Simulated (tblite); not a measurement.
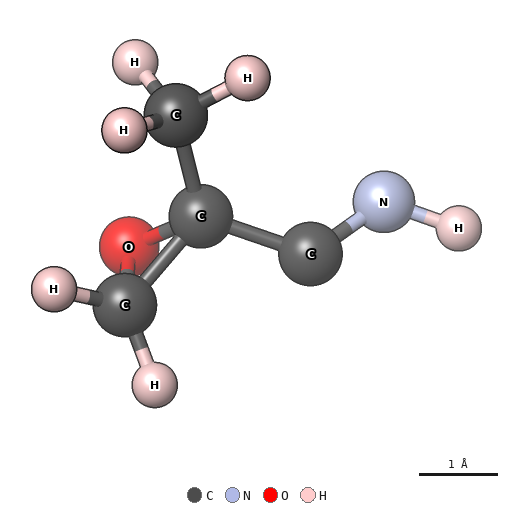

Starting structure of C₄H₆NO (multiplicity 2). A ball-and-stick model, seen from a free direction.

Method: GFN2-xTB geometry optimisation, gas phase in tblite.

```xyz
12

C    -0.7438    1.1443    0.0116
C    -0.0102   -0.1623   -0.0123
C     1.3976   -0.2565    0.4867
N     2.3565    0.4509    0.0245
C    -0.8193   -1.4037    0.3418
O    -0.4655   -1.0547   -0.9739
H    -1.6345    1.0549    0.6783
H    -0.0927    1.9409    0.4134
H    -1.0899    1.4255   -0.9948
H     3.3178    0.3798    0.3768
H    -1.9043   -1.2786    0.5461
H    -0.3107   -2.2412    0.8405
```

> What does the optimiser find from here?

The energy falls by 0.416 eV in 106 geometry steps. The atom that moves furthest after the best rigid fit is H9 (0.77 Å). Largest moves by element: H 0.77 Å, C 0.62 Å, N 0.37 Å, O 0.32 Å. Near-neighbour distances that change, for instance: C2–C5 1.524 → 1.478 Å, C3–N4 1.278 → 1.237 Å, C2–C3 1.497 → 1.459 Å, C1–H7 1.116 → 1.087 Å. Among the angles between lasting bonds that change: C3–C2–C5 111.8° → 116.4°, C2–C3–N4 123.4° → 127.5°, O6–C5–H12 119.8° → 115.9°. Among other motions, torsion angles change about C2–C3 by about 80°, C1–C2 by about 55°.

Step by step:

```
step  E − E(0), eV
   0        0.0000
   1       -0.0994
   2       -0.2107
   3       -0.2344
   4       -0.2579
   5       -0.2654
   6       -0.2776
   7       -0.2807
   8       -0.2835
   9       -0.2855
  10       -0.2869
  15       -0.2935
  20       -0.3003
  25       -0.3078
  30       -0.3304
  35       -0.3411
  40       -0.3514
  45       -0.3660
  50       -0.3729
  55       -0.3774
  61       -0.3802
  66       -0.3873
  71       -0.3913
  76       -0.3946
  81       -0.3984
  86       -0.4007
  91       -0.4089
  96       -0.4133
 101       -0.4155
 106       -0.4162
```

Final geometry:

```xyz
12

C    -0.7064    1.1510   -0.0253
C    -0.0710   -0.2263   -0.1056
C     1.3865   -0.2810   -0.1292
N     2.1790    0.5439    0.3414
C    -0.7623   -1.3926    0.4837
O    -0.7472   -1.1788   -0.8903
H    -1.7898    1.0600   -0.0282
H    -0.3763    1.6467    0.8841
H    -0.3986    1.7468   -0.8815
H     3.1782    0.3985    0.2646
H    -1.7101   -1.2328    0.9858
H    -0.1808   -2.2364    0.8392
```

The end point in the same view:

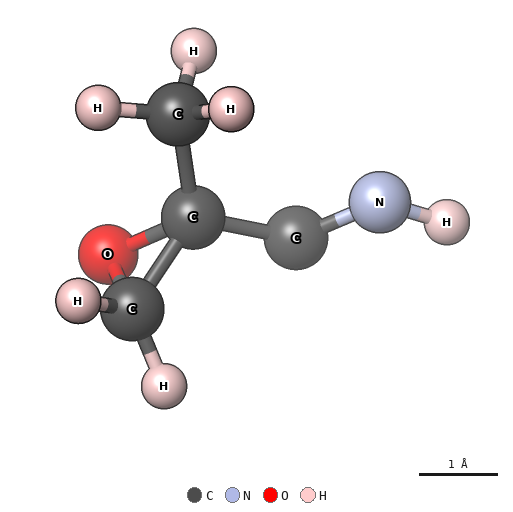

The GFN2-xTB geometry optimisation behind this (12 atoms in its input) needed 0.35 s (wall time) on one thread of Arm Neoverse V2, with a peak memory of 0.18 GiB. The host was shared, so the time is rough.
